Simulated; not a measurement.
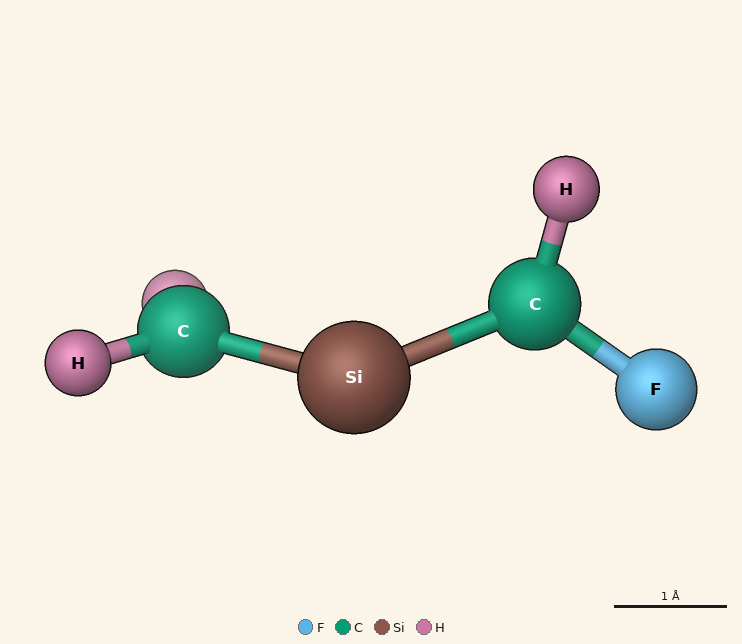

Distant atoms are faded towards the background colour. Computed geometry: PBE-D4/def2-SVP optimisation. No frequency run is at hand to confirm it as a minimum. Masses are those of the most abundant isotopes; constants are for the rigid equilibrium geometry.

> Classify the rotor and give the rotational constants (GHz).

An asymmetric top (C1): A = 30.7, B = 2.77, C = 2.69 GHz. Ray's parameter κ is −0.99, close to the prolate limit.

Time and hardware: the calculation behind this (7 atoms in its input) took 16 s (wall time) on 2 threads of AMD EPYC 7R13. The host was shared, so the time is rough. The program was a development build.
